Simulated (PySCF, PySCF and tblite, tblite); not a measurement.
# C3H4N2O: a path driven as a shift of bonds, and NMR exchange

Aim: the barrier and rate of a shift of bonds in C3H4N2O (`Oc1cn[nH]c1`), and what it does to NMR lines.

Programs: PySCF 2.14.0 with density-fitted response routines of our own, and tblite 0.8.0. All values are computed, except where a source is named. Atoms count from 0 throughout.

### 1 The molecule as given

10 atoms, charge 0, multiplicity 1; geometry from: force field or distance geometry start.

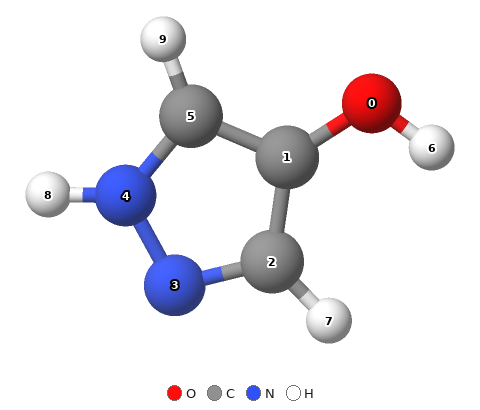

The starting geometry (oxygen red, carbon grey, nitrogen blue, hydrogen white), atoms numbered.

### 2 GFN2-xTB relaxation, start minimum

Job settings and geometry (Å):

```
{"job": {"xc": "GFN2-xTB", "basis": "xTB", "kind": "relax"}, "charge": 0, "multiplicity": 1}
O     -1.192200     3.083700    -1.942300
C     -1.129600     1.955200    -1.246300
C     -1.634700     0.673100    -1.508500
N     -1.344400    -0.188600    -0.552600
N     -0.635700     0.537200     0.344200
C     -0.481400     1.840900    -0.041500
H     -1.705600     2.944000    -2.763100
H     -2.215600     0.344400    -2.357100
H     -0.284200     0.079600     1.175900
H      0.064300     2.549900     0.569800
```

The run is started by

```console
> OMP_NUM_THREADS=1 python ens_run.py task.json out
```

This one command runs the whole study; its stages follow in the order run.

Log:

```text
step      E/eV     max force
  0    -499.19773    1.788
  1    -499.26081    0.533
  2    -499.26883    0.247
  3    -499.27027    0.102
  4    -499.27102    0.087
  5    -499.27161    0.069
  6    -499.27190    0.070
  7    -499.27215    0.050
  8    -499.27248    0.062
  9    -499.27290    0.073
 10    -499.27322    0.050
 11    -499.27338    0.024
 12    -499.27343    0.019
 13    -499.27347    0.015
 14    -499.27349    0.014
 15    -499.27351    0.011
 16    -499.27352    0.007
 17    -499.27353    0.005
 18    -499.27353    0.003
 19    -499.27353    0.002
```

Gain 0.076 eV; displacement 0.02 Å root mean square.

### 3 Relaxed scan, to the middle

Job settings and geometry (Å):

```
{"job": {"xc": "GFN2-xTB", "basis": "xTB", "coordinate": [["d", [8, 4], 1], ["d", [8, 3], -1]], "kind": "drive"}, "charge": 0, "multiplicity": 1}
O     -1.211638     3.099034    -1.971070
C     -1.117336     1.960473    -1.231971
C     -1.637189     0.684364    -1.510870
N     -1.332727    -0.163646    -0.545616
N     -0.635341     0.529228     0.340813
C     -0.472004     1.823503    -0.020563
H     -1.716685     2.911038    -2.769330
H     -2.208134     0.364876    -2.360328
H     -0.292738     0.078791     1.173755
H      0.064710     2.531741     0.573642
```

Log:

```text
point  coordinate     E/eV
  0     -0.907     -499.20690
  1     -0.790     -499.00479
  2     -0.663     -498.66121
  3     -0.514     -498.16134
  4     -0.263     -497.55463
  5      0.001     -497.31560
```

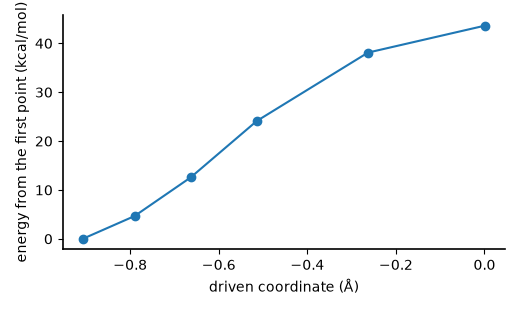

Energy along the scan.

### 4 Relaxed scan, from the middle, back

Job settings and geometry (Å):

```
{"job": {"xc": "GFN2-xTB", "basis": "xTB", "coordinate": [["d", [8, 4], 1], ["d", [8, 3], -1]], "kind": "drive"}, "charge": 0, "multiplicity": 1}
O     -1.112480     3.008492    -2.055813
C     -1.074990     1.955344    -1.204703
C     -1.615144     0.681418    -1.359820
N     -1.430654    -0.031734    -0.246856
N     -0.704771     0.781777     0.656983
C     -0.481107     1.949904     0.056720
H     -1.656962     2.787197    -2.818744
H     -2.137013     0.263027    -2.198591
H     -0.384250    -0.301091     0.263507
H      0.063577     2.731497     0.546113
```

Log:

```text
point  coordinate     E/eV
  0     -0.194     -497.44419
  1     -0.383     -497.82388
  2     -0.536     -498.26652
  3     -0.661     -498.65759
  4     -0.759     -498.92969
  5     -0.849     -499.12187
  6     -0.935     -499.23558
  7     -1.017     -499.27338
```

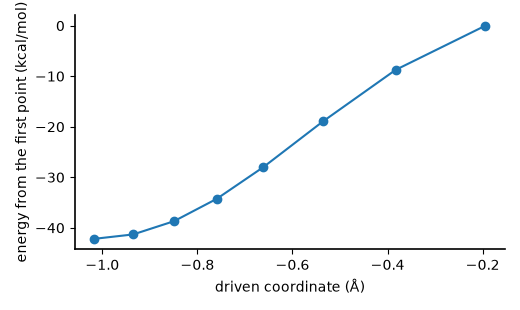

Energy along the scan.

### 5 Relaxed scan, from the middle, on

job is that of step 4.

Log:

```text
point  coordinate     E/eV
  0      0.198     -497.45172
  1      0.382     -497.82061
  2      0.532     -498.24423
  3      0.657     -498.62088
  4      0.760     -498.90749
  5      0.850     -499.09916
  6      0.935     -499.21338
  7      1.018     -499.25239
```

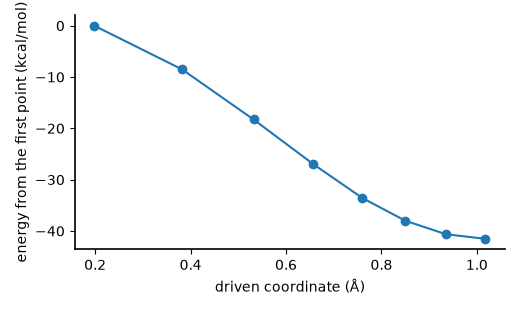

Energy along the scan.

### 6 Nudged elastic band, leg 1

Job settings and geometry (Å):

```
{"job": {"xc": "GFN2-xTB", "basis": "xTB", "kind": "neb"}, "charge": 0, "multiplicity": 1}
O     -1.185204     3.080926    -2.005292
C     -1.104406     1.953718    -1.247530
C     -1.655188     0.684431    -1.496276
N     -1.354235    -0.153100    -0.520834
N     -0.629256     0.539970     0.343059
C     -0.444048     1.823985    -0.043469
H     -1.703390     2.889289    -2.794196
H     -2.244917     0.362519    -2.331818
H     -0.283453     0.097074     1.178742
H      0.116907     2.530554     0.529966
```

Log:

```text
image   E - E0 / eV
  0       0.0000
  1       0.1321
  2       0.9676
  3       1.9576
  4       0.9579
  5       0.1814
  6       0.0209
```

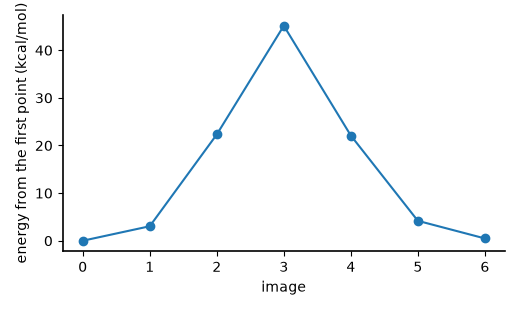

Energy along the band.

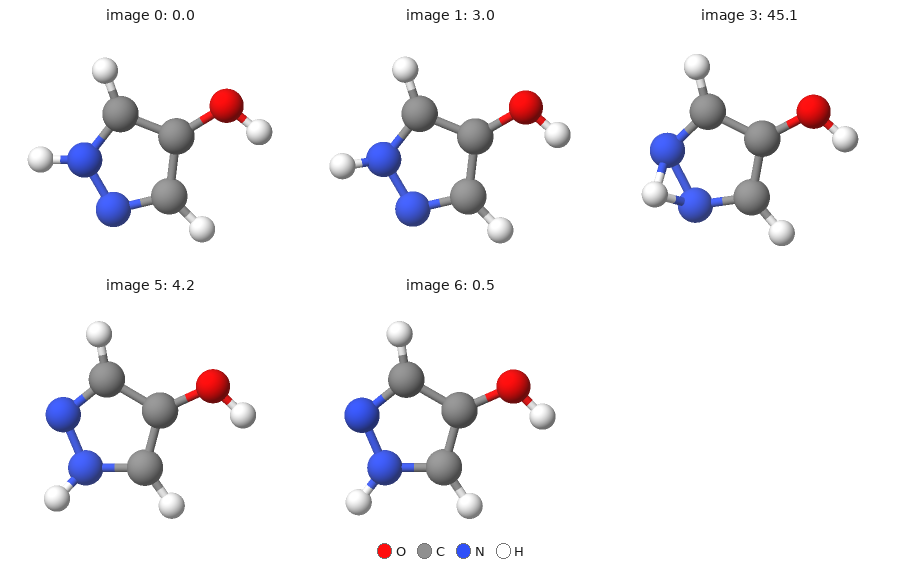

Images along the band, with energies in kcal/mol.

### 7 Saddle search, leg 1

Job settings and geometry (Å):

```
{"job": {"xc": "GFN2-xTB", "basis": "xTB", "kind": "saddle"}, "charge": 0, "multiplicity": 1}
O     -0.065742     1.634364    -1.209442
C     -0.025070     0.575864    -0.364387
C     -0.538988    -0.706787    -0.539193
N     -0.359970    -1.426722     0.570248
N      0.331877    -0.607479     1.495283
C      0.541592     0.570987     0.909734
H     -0.581622     1.404487    -1.989852
H     -1.041951    -1.127479    -1.388673
H      0.684010    -1.677835     1.098343
H      1.055863     1.360600     1.417938
```

Log:

```text
step      E/eV     max force
  0    -497.31597   0.0115
  1    -497.31611   0.0120
  2    -497.31611   0.0000
lowest wavenumbers (cm-1): -1581.3 305.4 364.6 374.5 624.0 633.9
```

Point group C1; 1 imaginary mode, 1581i cm⁻¹, carried by H8. Steps downhill from it reached both ends.

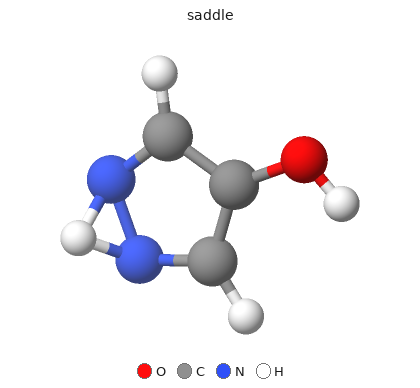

The saddle point.

### 8 DFT refinement, start: B3LYP-D3(BJ)/def2-SVP

Job settings and geometry (Å):

```
{"job": {"xc": "B3LYP", "basis": "def2-SVP", "kind": "refine"}, "charge": 0, "multiplicity": 1}
O     -1.211638     3.099034    -1.971070
C     -1.117336     1.960473    -1.231971
C     -1.637189     0.684364    -1.510870
N     -1.332727    -0.163646    -0.545616
N     -0.635341     0.529228     0.340813
C     -0.472004     1.823503    -0.020563
H     -1.716685     2.911038    -2.769330
H     -2.208134     0.364876    -2.360328
H     -0.292738     0.078791     1.173755
H      0.064710     2.531741     0.573642
```

Log:

```text
step      E/eV     max force
  0     -8196.19676   1.1687
  1     -8196.23333   0.1532
  2     -8196.23360   0.0142
```

Wall time 28 s (1 thread of Arm Neoverse N1, shared host); peak memory 0.53 GiB.

Relaxing gained 0.037 eV and moved the atoms by 0.02 Å on average (rms).

**DFT refinement, saddle of leg 1: B3LYP-D3(BJ)/def2-SVP**

Job settings and geometry (Å):

```
{"job": {"xc": "B3LYP", "basis": "def2-SVP", "kind": "refine"}, "charge": 0, "multiplicity": 1}
O     -0.072423     1.636550    -1.206164
C     -0.028721     0.577173    -0.362262
C     -0.541597    -0.705756    -0.537715
N     -0.358399    -1.427395     0.570036
N      0.334178    -0.608500     1.494721
C      0.540880     0.571109     0.910415
H     -0.569541     1.399007    -1.996362
H     -1.046718    -1.125207    -1.386524
H      0.687380    -1.677598     1.094771
H      1.054962     1.360616     1.419085
```

Log:

```text
step      E/eV     max force
  0     -8193.99211   1.4450
  1     -8194.06331   0.7404
  2     -8194.08039   0.0850
  3     -8194.08072   0.0193
  4     -8194.08074   0.0078
```

Run time: 46 s. Hardware: 1 thread of Arm Neoverse N1, shared host; peak memory 0.53 GiB.

Relaxing gained 0.089 eV and moved the atoms by 0.03 Å on average (rms).

DFT refinement, end: B3LYP-D3(BJ)/def2-SVP:

Job settings and geometry (Å):

```
{"job": {"xc": "B3LYP", "basis": "def2-SVP", "kind": "refine"}, "charge": 0, "multiplicity": 1}
O     -1.256233     3.049130    -2.054464
C     -1.075172     2.015213    -1.191469
C     -1.441020     0.692111    -1.321503
N     -1.030101     0.079077    -0.184208
N     -0.433762     0.915123     0.652226
C     -0.447540     2.095695     0.065959
H     -1.705817     2.732380    -2.844832
H     -1.942949     0.166799    -2.108892
H     -1.132880    -0.891970     0.061329
H     -0.021716     2.955809     0.538206
```

Log:

```text
step      E/eV     max force
  0     -8196.17295   1.1587
  1     -8196.20811   0.1114
  2     -8196.20839   0.0181
  3     -8196.20840   0.0024
```

Run time: 34 s. Hardware: 1 thread of Arm Neoverse N1, shared host; peak memory 0.53 GiB.

The energy fell by 0.035 eV, and the atoms moved 0.02 Å (root mean square).

### 9 Shieldings, start: PBE0/pcSseg-1

Job settings and geometry (Å):

```
{"job": {"kind": "nmr", "xc": "PBE0", "basis": "pcSseg-1", "pop": false}, "charge": 0, "multiplicity": 1}
O     -1.206264     3.105197    -1.965688
C     -1.119933     1.963254    -1.238149
C     -1.642324     0.672190    -1.513747
N     -1.336561    -0.187027    -0.540267
N     -0.636596     0.526403     0.340186
C     -0.468913     1.834102    -0.020397
H     -1.711933     2.927720    -2.768054
H     -2.222780     0.345964    -2.377407
H     -0.290307     0.077500     1.178637
H      0.076530     2.554101     0.583348
```

Log:

```text
coarse grid: 8952 points
cycle   1  E = -300.9408153198  dE =  1.220e+00  |g| = 5.774e-01  |ddm| = 3.042e+00
cycle   2  E = -300.8863289757  dE =  5.449e-02  |g| = 8.061e-01  |ddm| = 1.152e+00
cycle   3  E = -301.0034197937  dE = -1.171e-01  |g| = 1.105e-01  |ddm| = 7.019e-01
cycle   4  E = -301.0056310490  dE = -2.211e-03  |g| = 4.779e-02  |ddm| = 1.112e-01
cycle   5  E = -301.0061139585  dE = -4.829e-04  |g| = 1.426e-02  |ddm| = 4.510e-02
cycle   6  E = -301.0061577439  dE = -4.379e-05  |g| = 4.195e-03  |ddm| = 1.469e-02
cycle   7  E = -301.0061612531  dE = -3.509e-06  |g| = 1.111e-03  |ddm| = 3.657e-03
final grid: 88304 points
cycle   8  E = -301.0475822168  dE = -1.934e-05  |g| = 8.895e-03  |ddm| = 2.622e-02
cycle   9  E = -301.0475612598  dE =  2.096e-05  |g| = 1.361e-02  |ddm| = 1.714e-02
cycle  10  E = -301.0475978694  dE = -3.661e-05  |g| = 1.434e-03  |ddm| = 1.101e-02
cycle  11  E = -301.0475983449  dE = -4.756e-07  |g| = 4.083e-04  |ddm| = 1.414e-03
cycle  12  E = -301.0475983760  dE = -3.106e-08  |g| = 1.193e-04  |ddm| = 3.444e-04
cycle  13  E = -301.0475983787  dE = -2.737e-09  |g| = 2.980e-05  |ddm| = 1.057e-04
cycle  14  E = -301.0475983789  dE = -1.296e-10  |g| = 1.668e-05  |ddm| = 2.829e-05
converged SCF energy = -301.0475983789

GIAO shielding tensors (ppm)
atom      isotropic    diamagn.    paramagn.     s11        s22        s33       span
  0 O      263.118     380.888    -117.770    229.417    268.105    291.831     62.414
  1 C       34.492     262.350    -227.858    -18.626     19.443    102.658    121.284
  2 C       53.833     254.955    -201.122    -23.207     58.842    125.864    149.071
  3 N      -74.855     322.103    -396.959   -320.857    -90.676    186.967    507.824
  4 N       50.946     321.173    -270.226    -66.235     85.678    133.397    199.632
  5 C       68.393     249.875    -181.483      5.795     55.518    143.865    138.069
  6 H       28.241      29.061      -0.820     19.344     26.786     38.594     19.250
  7 H       24.147      30.767      -6.621     22.177     24.103     26.159      3.982
  8 H       22.543      32.653     -10.110     17.103     23.392     27.136     10.033
  9 H       24.099      29.720      -5.621     22.029     24.824     25.445      3.416
```

It took 13 s on 1 thread of Arm Neoverse N1, shared host; peak memory 0.56 GiB.

In short: HOMO -6.39 eV, LUMO 0.45 eV; dipole 0.82 D.

### 10 Shieldings, saddle of leg 1: PBE0/pcSseg-1

Job settings and geometry (Å):

```
{"job": {"kind": "nmr", "xc": "PBE0", "basis": "pcSseg-1", "pop": false}, "charge": 0, "multiplicity": 1}
O     -0.078724     1.642687    -1.190019
C     -0.046293     0.579516    -0.360740
C     -0.555056    -0.714624    -0.538902
N     -0.392396    -1.435571     0.588566
N      0.311223    -0.602391     1.521151
C      0.537977     0.576870     0.912660
H     -0.544541     1.407256    -2.002670
H     -1.048075    -1.145926    -1.411044
H      0.734599    -1.686755     1.070727
H      1.081284     1.378939     1.410271
```

Log:

```text
coarse grid: 8952 points
cycle   1  E = -300.8672511174  dE =  1.186e+00  |g| = 5.683e-01  |ddm| = 3.051e+00
cycle   2  E = -300.8294141292  dE =  3.784e-02  |g| = 7.428e-01  |ddm| = 1.042e+00
cycle   3  E = -300.9253531881  dE = -9.594e-02  |g| = 1.108e-01  |ddm| = 6.704e-01
cycle   4  E = -300.9275427852  dE = -2.190e-03  |g| = 4.527e-02  |ddm| = 1.261e-01
cycle   5  E = -300.9279451081  dE = -4.023e-04  |g| = 1.767e-02  |ddm| = 4.409e-02
cycle   6  E = -300.9280097467  dE = -6.464e-05  |g| = 5.375e-03  |ddm| = 1.672e-02
cycle   7  E = -300.9280157447  dE = -5.998e-06  |g| = 1.486e-03  |ddm| = 4.605e-03
final grid: 88304 points
cycle   8  E = -300.9702922620  dE = -2.208e-05  |g| = 7.920e-03  |ddm| = 2.565e-02
cycle   9  E = -300.9702752254  dE =  1.704e-05  |g| = 1.225e-02  |ddm| = 1.547e-02
cycle  10  E = -300.9703046086  dE = -2.938e-05  |g| = 1.266e-03  |ddm| = 9.753e-03
cycle  11  E = -300.9703049592  dE = -3.506e-07  |g| = 4.113e-04  |ddm| = 1.264e-03
cycle  12  E = -300.9703049919  dE = -3.269e-08  |g| = 1.211e-04  |ddm| = 3.603e-04
cycle  13  E = -300.9703049948  dE = -2.919e-09  |g| = 3.478e-05  |ddm| = 1.189e-04
cycle  14  E = -300.9703049950  dE = -1.824e-10  |g| = 2.174e-05  |ddm| = 4.317e-05
converged SCF energy = -300.9703049950

GIAO shielding tensors (ppm)
atom      isotropic    diamagn.    paramagn.     s11        s22        s33       span
  0 O      248.502     386.811    -138.309    204.093    245.480    295.934     91.841
  1 C       18.108     253.866    -235.758    -48.585      7.641     95.266    143.851
  2 C       44.646     254.190    -209.543    -36.068     42.208    127.798    163.866
  3 N      -50.470     321.380    -371.850   -233.845   -101.267    183.703    417.549
  4 N      -53.921     321.163    -375.084   -241.449   -103.192    182.878    424.327
  5 C       42.101     249.952    -207.851    -38.951     32.875    132.379    171.330
  6 H       27.411      31.146      -3.734     18.712     26.008     37.514     18.802
  7 H       23.599      30.507      -6.908     21.809     23.150     25.839      4.030
  8 H       18.895      24.533      -5.639      7.572     23.521     25.590     18.018
  9 H       23.332      29.142      -5.811     21.344     23.034     25.617      4.274
```

It took 13 s on 1 thread of Arm Neoverse N1, shared host; peak memory 0.56 GiB.

In short: HOMO -7.22 eV, LUMO -0.21 eV; dipole 2.95 D.

### 11 Shieldings, end: PBE0/pcSseg-1

Job settings and geometry (Å):

```
{"job": {"kind": "nmr", "xc": "PBE0", "basis": "pcSseg-1", "pop": false}, "charge": 0, "multiplicity": 1}
O     -1.249231     3.058370    -2.048586
C     -1.079378     2.012699    -1.201724
C     -1.447914     0.680594    -1.332440
N     -1.028273     0.075941    -0.178167
N     -0.427080     0.909818     0.669855
C     -0.447283     2.096543     0.065671
H     -1.703903     2.758119    -2.845001
H     -1.956331     0.138953    -2.126752
H     -1.131066    -0.899434     0.071351
H     -0.016729     2.977765     0.538146
```

Log:

```text
coarse grid: 8952 points
cycle   1  E = -300.9358823625  dE =  1.223e+00  |g| = 5.881e-01  |ddm| = 3.040e+00
cycle   2  E = -300.8582755163  dE =  7.761e-02  |g| = 8.724e-01  |ddm| = 1.272e+00
cycle   3  E = -301.0011756981  dE = -1.429e-01  |g| = 1.304e-01  |ddm| = 8.275e-01
cycle   4  E = -301.0045416622  dE = -3.366e-03  |g| = 5.212e-02  |ddm| = 1.284e-01
cycle   5  E = -301.0051189627  dE = -5.773e-04  |g| = 1.407e-02  |ddm| = 4.711e-02
cycle   6  E = -301.0051599539  dE = -4.099e-05  |g| = 4.277e-03  |ddm| = 1.398e-02
cycle   7  E = -301.0051635713  dE = -3.617e-06  |g| = 9.998e-04  |ddm| = 3.325e-03
final grid: 88304 points
cycle   8  E = -301.0466169217  dE = -2.130e-05  |g| = 8.281e-03  |ddm| = 2.459e-02
cycle   9  E = -301.0466014120  dE =  1.551e-05  |g| = 1.228e-02  |ddm| = 1.541e-02
cycle  10  E = -301.0466302828  dE = -2.887e-05  |g| = 1.257e-03  |ddm| = 9.653e-03
cycle  11  E = -301.0466306395  dE = -3.568e-07  |g| = 3.790e-04  |ddm| = 1.307e-03
cycle  12  E = -301.0466306676  dE = -2.801e-08  |g| = 1.230e-04  |ddm| = 3.163e-04
cycle  13  E = -301.0466306706  dE = -3.085e-09  |g| = 2.589e-05  |ddm| = 1.016e-04
cycle  14  E = -301.0466306707  dE = -1.095e-10  |g| = 1.127e-05  |ddm| = 2.219e-05
converged SCF energy = -301.0466306707

GIAO shielding tensors (ppm)
atom      isotropic    diamagn.    paramagn.     s11        s22        s33       span
  0 O      263.759     380.479    -116.720    218.747    275.566    296.963     78.216
  1 C       33.963     262.860    -228.897    -20.246     20.166    101.967    122.213
  2 C       71.032     254.548    -183.516      8.006     64.328    140.762    132.757
  3 N       56.366     321.839    -265.473    -56.923     92.715    133.306    190.229
  4 N      -79.917     321.620    -401.537   -331.538    -94.435    186.221    517.759
  5 C       51.633     250.355    -198.722    -26.062     50.359    130.602    156.664
  6 H       28.187      29.316      -1.129     18.951     26.971     38.638     19.687
  7 H       24.327      31.005      -6.678     22.502     24.743     25.735      3.233
  8 H       22.748      32.755     -10.007     17.241     23.513     27.488     10.247
  9 H       23.877      29.509      -5.633     21.740     23.824     26.066      4.326
```

Wall time 13 s (1 thread of Arm Neoverse N1, shared host); peak memory 0.56 GiB.

Key values: HOMO -6.42 eV, LUMO 0.46 eV; dipole 3.62 D.

(Part 1 of 2 ends here.)
